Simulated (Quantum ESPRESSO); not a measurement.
# Band gap under strain: black arsenene monolayer

Runs of a black arsenene monolayer, by PBE in Quantum ESPRESSO; each point is a run of its own.

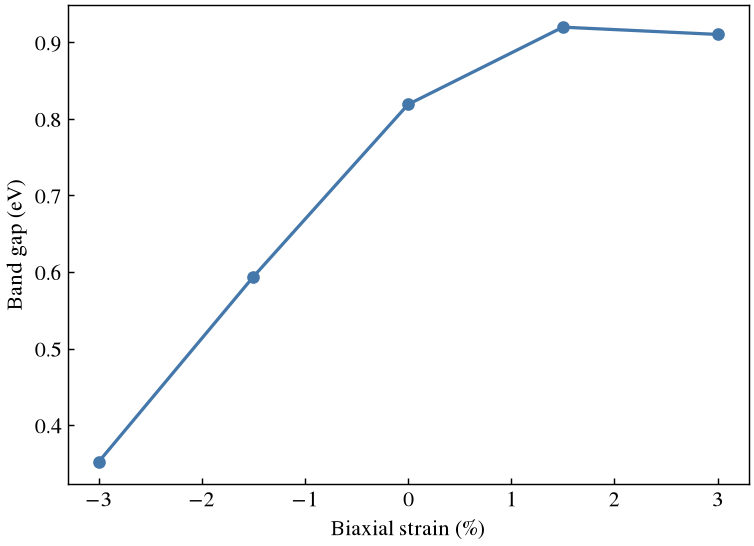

The gap is 0.82 eV in the starting cell, from which the strain counts, 0.35 eV at −3 % and 0.91 eV at +3 %. It is widest at 1.5 %. The gaps are taken between the mesh's k-points, so a finer mesh can make them a little smaller.

Values given without a source come from calculations.

Cost of the run (Quantum ESPRESSO, whole script of 5 runs, PBE, As, k-mesh 8×12×1, cutoff 60 Ry): 26 min of wall time on 4 MPI ranks of Arm Neoverse N1, shared host.

[This study's Quantum ESPRESSO runs used version 7.5.]
